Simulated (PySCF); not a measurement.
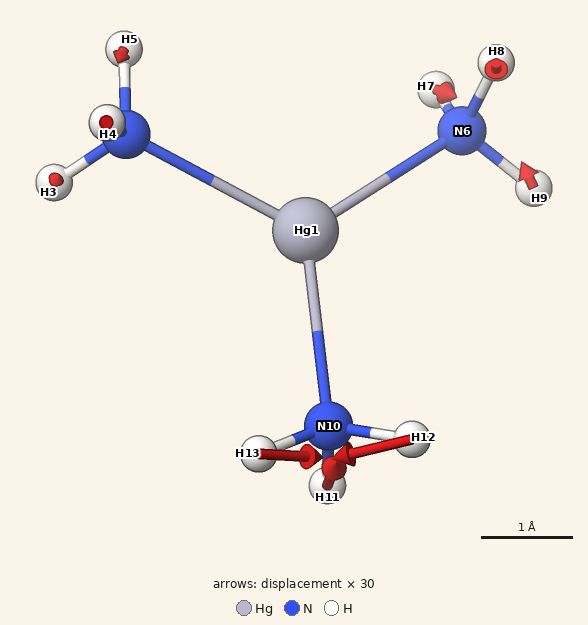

A relaxation of HgN3H9 (charge +2). The starting structure is drawn; red arrows show the displacements, 30 times their true length. The two geometries are superimposed by the best rigid fit.

A ball-and-stick model, seen at a tilt.

The start is a saddle point found before, displaced along its imaginary mode.

Method: RKS PBE, Hg def2-SVP with ECP60, N def2-SVP, H def2-SVP; non-relativistic Hamiltonian with scalar-relativistic core potentials; density fitting in PySCF. 

**Atoms of which element are displaced furthest, and by how much?**

Hydrogen: up to 0.033 Å, against 0.001 Å for nitrogen.

**What did the optimiser do to the structure, and how much energy did it gain?**

After 3 geometry steps the energy has fallen by 5.88 kJ/mol. The largest force component goes from 1 to 0.0028 eV/Å. The atom that moves furthest after the best rigid fit is an H atom (0.033 Å). By element the largest moves are H 0.033 Å, N 0.001 Å, Hg 0.001 Å. Some distances before and after: H–N 1.065 → 1.036 Å, H–N 1.045 → 1.035 Å. The run took 18 s on 2 threads of Arm Neoverse V1 (shared host), peak memory 2.1 GiB.
